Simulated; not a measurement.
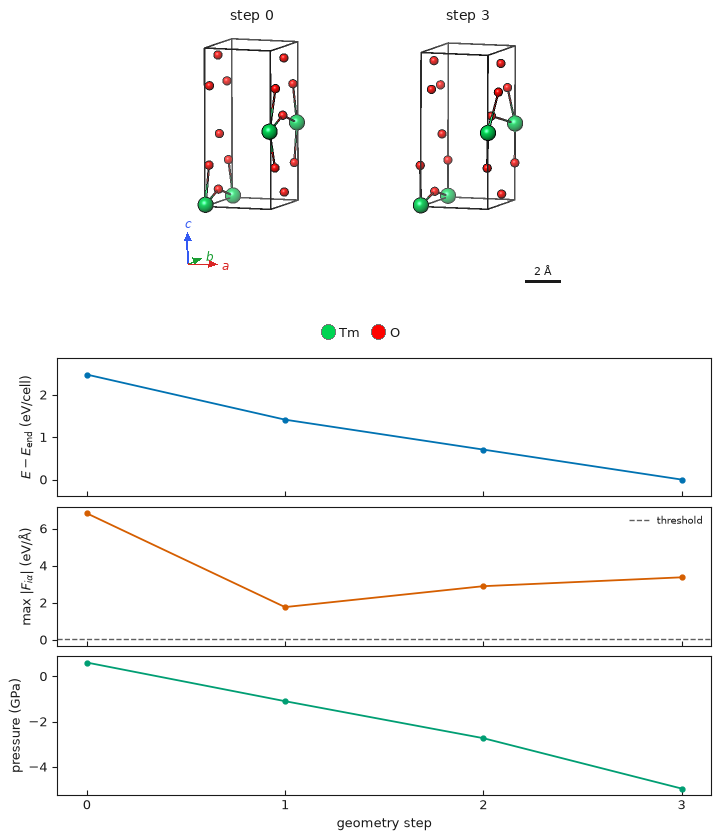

First and last geometry of a relaxation of crystalline TmO$_{4}$ (a generated structure, set up in P1) (coarse preliminary run), with the history of the run. A ball-and-stick model of the cell of the calculation, seen slightly off an axis.

Computed with DFT PBE, scalar-relativistic, plane waves, PAW; 4f electrons in the core of a trivalent norm-conserving potential.

Input
```yaml
crystal:
  lattice:
    - [-0.0080218892, 0.0898521429, -4.0713274798]
    - [0.0110175191, -4.7096683957, 0.1018188291]
    - [-9.1493750754, 0.0220350382, -0.0181805205]
  atoms:
    - { symbol: Tm, position: [0.0106048619, 0.0060835667, 1.0107214938] }
    - { symbol: Tm, position: [-0.0162795064, 0.0033912359, 0.48985942] }
    - { symbol: O, position: [-0.0072328012, 0.5087086493, 0.9263180861] }
    - { symbol: O, position: [0.0164669066, 0.5013062362, 0.4313414235] }
    - { symbol: O, position: [-0.0216345752, 0.4993987665, 0.5646757738] }
    - { symbol: O, position: [-7.54309e-05, 0.4984983628, 0.0802609736] }
    - { symbol: O, position: [-0.0056449018, 0.8322784713, 0.7442031756] }
    - { symbol: O, position: [0.0098145592, 0.8433948783, 0.2467084076] }
    - { symbol: O, position: [0.0098295265, 0.1573106126, 0.753037196] }
    - { symbol: O, position: [0.0041513613, 0.1496292204, 0.25287405] }
basis:
  ecutwfc: 690
kpoints:
  mp_grid: { grid: [6, 6, 4] }
hamiltonian:
  xc: pbe
  pseudopotentials:
    kind: paw
    paw: { Tm: "pseudopotentials/pbe/nc/lanthanide_3plus/Tm.nc.paw" }
scf:
  occupations: { method: gaussian, width: 0.2 }
  lower_state_search: "off"
output:
  forces: true
  stress: true
  eigenvalues: true
relax:
  adjacent_minimum: "off"
  f_tol: 0.025
  max_steps: 60
  cell: { stress_tol: 0.25 }
```

Command:
```bash
dft run input.yaml --threads 1 --pin off --max-ram 2560MiB --backend cpu --events-out ev --progress --plain --runs-dir out
```

What do the curves and the structures tell?

Answer. The run was cut off at its time limit before the relaxation converged, so the last structure is only a point on the way. Over 3 geometry steps the energy falls by 2.474 eV per cell of the calculation. The largest force component goes from 6.8 to 3.4 eV/Å. The pressure goes from 0.61 to −4.96 GPa. The largest move relative to the cell is that of O5, 0.50 Å roughly along [−3 −1 0]. By element the largest moves are O 0.50 Å, Tm 0.10 Å. The drawn cell changes as follows: a 4.072 → 4.142 Å (+1.7 %), b 4.711 → 4.743 Å (+0.7 %), c 9.149 → 8.891 Å (−2.8 %), α 90.3° → 90.1°, β 89.8° → 89.4°, γ 92.5° → 93.1°; the volume changes by −0.5 %. Some distances before and after: O4–O5 1.229 → 1.564 Å, Tm2–O7 2.468 → 2.245 Å, Tm2–O5 2.473 → 2.612 Å, Tm2–O9 2.513 → 2.423 Å. Bond angles that change, for instance: Tm2–O5–Tm2 147.6° → 138.1°, Tm1–O6–O3 77.0° → 83.2°, Tm2–O5–O4 73.6° → 67.8°. The space group stays P1 (No. 1).

Limits of the set-up: layers or molecules are held without a dispersion correction, so their spacing is unreliable.

The PBE cell relaxation behind this (10 atoms in its input) was stopped at its time limit after 9.1 min of wall time on one thread of Intel Xeon at 2.7 GHz, with a peak memory of 1.1 GiB. The host was shared, and the program was a development build.
